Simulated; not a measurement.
**Yb⁺: atomic calculation**

Yb⁺ (Z = 70, 69 electrons) in the configuration [Xe] 4f14 6s1 (high spin). Computed at this level: non-relativistic Kohn-Sham, PBE, spin-polarised, spherical densities, point nucleus (the in-house radial solver).

**Input**
```
Z 70
configuration [Xe] 4f14 6s1
relativity non-relativistic
functional pbe,pbe
spin polarised
nucleus point
```

Energies in input and log are in hartree, lengths in bohr.

**Log**
```
1s      1   1.0000       -2085.96557099
2s      1   1.0000        -338.42803944
2p      1   3.0000        -323.50480893
3s      1   1.0000         -75.76620788
3p      1   3.0000         -68.95398674
3d      1   5.0000         -56.26205829
4s      1   1.0000         -14.58461129
4p      1   3.0000         -11.81498063
4d      1   5.0000          -6.81422322
4f      1   7.0000          -0.51227415
5s      1   1.0000          -1.91526965
5p      1   3.0000          -1.19652284
6s      1   1.0000          -0.32573409
1s      2   1.0000       -2085.96529422
2s      2   1.0000        -338.42785997
2p      2   3.0000        -323.50463429
3s      2   1.0000         -75.76623822
3p      2   3.0000         -68.95399509
3d      2   5.0000         -56.26201864
4s      2   1.0000         -14.58455781
4p      2   3.0000         -11.81489474
4d      2   5.0000          -6.81404502
4f      2   7.0000          -0.51133356
5s      2   1.0000          -1.91238909
5p      2   3.0000          -1.19182157
6s      2   0.0000          -0.28944429
Etot -13395.074637955246
Ekin 13391.37365807952
Encl -31884.10753002345
Eh 5377.250043922408
Exc -279.59080993372083
err 9.588390050382626e-09
it 16
```

**Slater integrals of the outer shells (hartree)**

| integral | value |
| --- | --- |
| F0(6s,6s) | 0.2367 |
| F0(6s,4f) | 0.3099 |
| G3(6s,4f) | 0.0091 |
| F0(6s,5p) | 0.2955 |
| G1(6s,5p) | 0.0205 |
| F0(6s,5s) | 0.2991 |
| G0(6s,5s) | 0.0119 |
| F0(4f,4f) | 1.2655 |

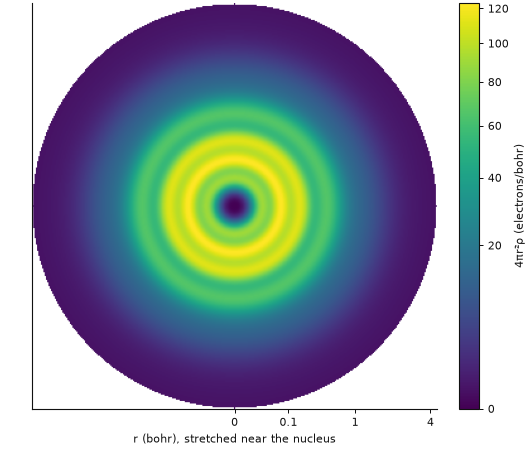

**Figure 1.** The radial density 4πr²ρ as a disc about the nucleus, with the radius drawn as r to the power 0.35. There are 4 maxima, at r = 0.0160, 0.0666, 0.174 and 0.469 bohr, parted by minima at 0.0285, 0.118 and 0.333 bohr, inside which lie 2.0, 11.5 and 30.0 electrons. The configuration has 6 principal shells, so not every shell has a maximum of its own.

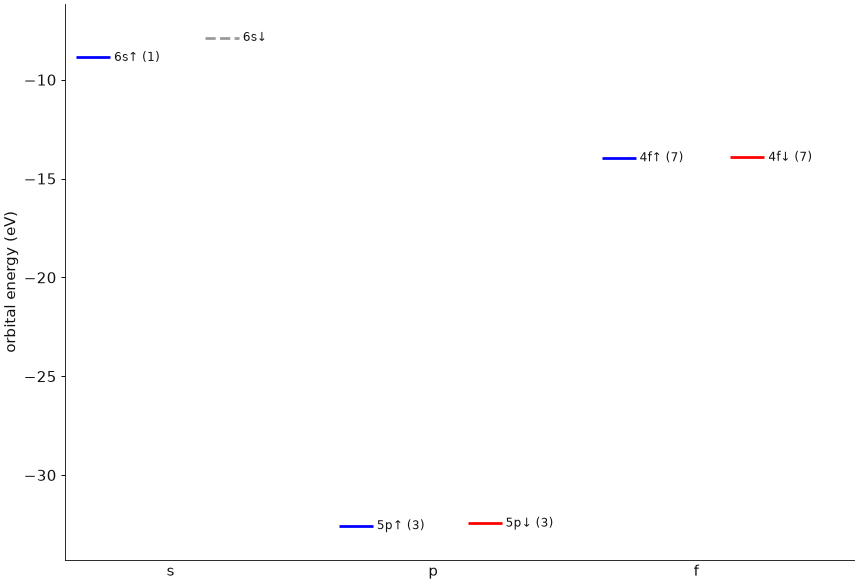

**Figure 2.** The outer levels are drawn by angular momentum (occupations in brackets, up spins at the left of each column and down spins at the right, empty levels dashed). The highest occupied level is 6s up at −8.86 eV. From the top down the occupied levels run 6s up (−8.86 eV), 4f down (−13.9 eV), 4f up (−13.9 eV), 5p down (−32.4 eV), 5p up (−32.6 eV). The lowest empty level drawn is 6s down at −7.88 eV. The largest exchange splitting (down less up) among the shells drawn in both spins is that of 6s, 0.987 eV.

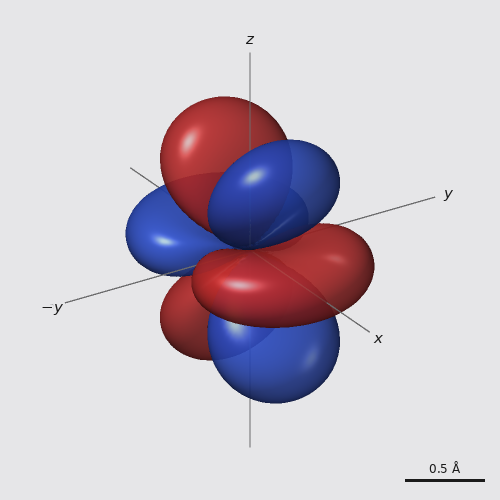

**Figure 3.** One occupied orbital of down spin is shown. The surface of constant |ψ| that holds about 95 % of the electron is drawn, blue where ψ is positive and red where it is negative. The radial function comes from the spherical calculation and is multiplied by a real spherical harmonic; the overall sign is chosen so that the largest lobe of P(r) is positive. It is 4f(xz²) of down spin. It has the nodal plane yz and two cones about z and no radial node. The maximum of P² lies at 0.476 bohr, ⟨r⟩ = 0.744 bohr, 90 % of the charge lies within 1.29 bohr, and the eigenvalue is −13.9 eV, with 7 electrons in the shell for this spin.

**Results in brief**

- outcome: converged
- total energy: −13395.0746 hartree
- kinetic energy: 13391.3737 hartree
- electron–nucleus energy: −31884.1075 hartree
- Hartree energy: 5377.2500 hartree
- exchange–correlation energy: −279.590810 hartree
- radius at density 0.001 e/bohr³: 4.43 bohr
- SCF iterations: 16
- hardware: 1 CPU thread, shared host

**Notes**

Relativity is left out, which matters for an atom this heavy.

Run time: the run behind this took 0.33 s of wall time on one thread (processor not recorded).
